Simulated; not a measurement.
Input

```
crystal:
  lattice:
    - [3.0831937778, 0.0, 0.0]
    - [-1.5415968889, 2.6701241364, 0.0]
    - [0.0, 0.0, 19.4706661048]
  atoms:
    - { symbol: Ga, position: [0.0, 0.0, 0.3713961258] }
    - { symbol: Ga, position: [0.0, 0.0, 0.2434090401] }
    - { symbol: O, position: [0.3333333333, 0.6666666667, 0.4093679211] }
    - { symbol: O, position: [0.3333333333, 0.6666666667, 0.2054372449] }
    - { symbol: "N", position: [0.5, 1.0, 0.4754215567], spin: 3.0 }
basis:
  ecutwfc: 420
kpoints:
  mp_grid: { grid: [9, 9, 1] }
hamiltonian:
  xc: pbe
  pseudopotentials: { kind: paw, paw: { folder: soft_1 } }
  dispersion: d3bj
scf:
  occupations: { method: gaussian, width: 0.05 }
output:
  forces: true
  eigenvalues: true
  populations: true
  write_density: true
  write_potential: true
  elf: true
  volumetric_format: npy
magnetization:
  spin_polarized: true
relax:
  adjacent_minimum: "off"
  f_tol: 0.025
  max_steps: 16
  constraints: [{ sites: [0, 1, 2, 3] }, { sites: [4], fix: xy }]
efield:
  axis: 3
  dipole_correction: true
  ramp_width: 0.04
```

Launched as:

```sh
dft run input.yaml --threads 1 --pin off --max-ram 3072MiB --backend cpu --events-out ev --progress --plain --runs-dir out
```

A point of a scan over the structure, not its minimum; not relaxed (largest force 1.0 eV/Å); PAW files of the earlier set (soft_1); spin-polarised.

Theory: DFT PBE+D3(BJ), scalar-relativistic, plane waves, PAW.

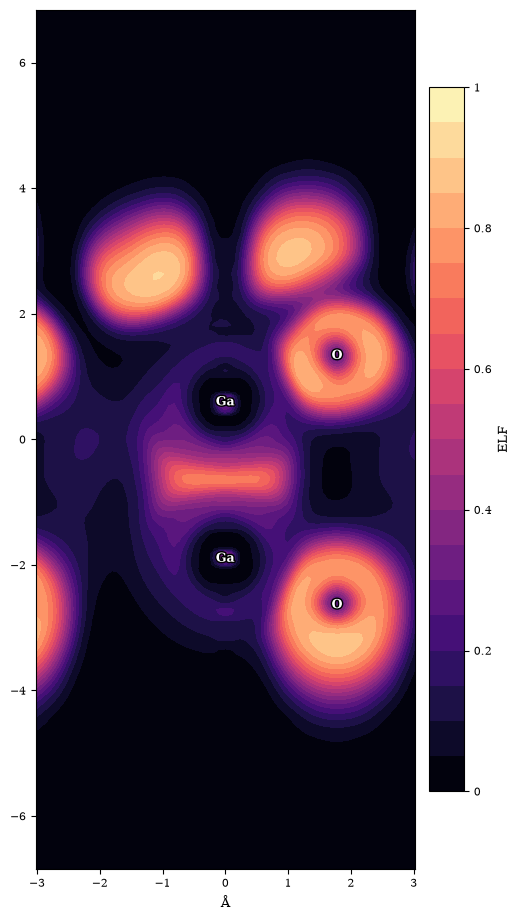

Ga₂NO₂ (slab). ELF on the (110) plane of the calculation cell, a cut from vacuum to vacuum.

Core electrons are frozen (PAW), and the valence fields are smoothed inside the atomic spheres.

What do the fields say about this system?

Answer.
- The section cuts through Ga and O sites.
- Atoms just off the plane (N, 0.8 Å away) can leave unmarked features too.
- Ga–O (1.93 Å): the ELF peaks at about 0.80 in the valence shell of O, 0.6 Å from its nucleus, and is about 0.35 at the midpoint.
- Ga–Ga (2.49 Å): the ELF peaks at about 0.75 between the atoms.
- The ELF also peaks beside O and N, away from the bonds: non-bonding electrons, paired or unpaired.

Does the calculation make it a metal, or give it a gap?

Answer. It is gapless in this calculation (a metal or semimetal).

A run of the PBE+D3(BJ) relaxation behind this (5 atoms in its input) took 90 s (wall time) on one thread of Arm Neoverse V1, with a peak memory of 0.49 GiB. The host was shared, so the time is rough. The program was a development build.
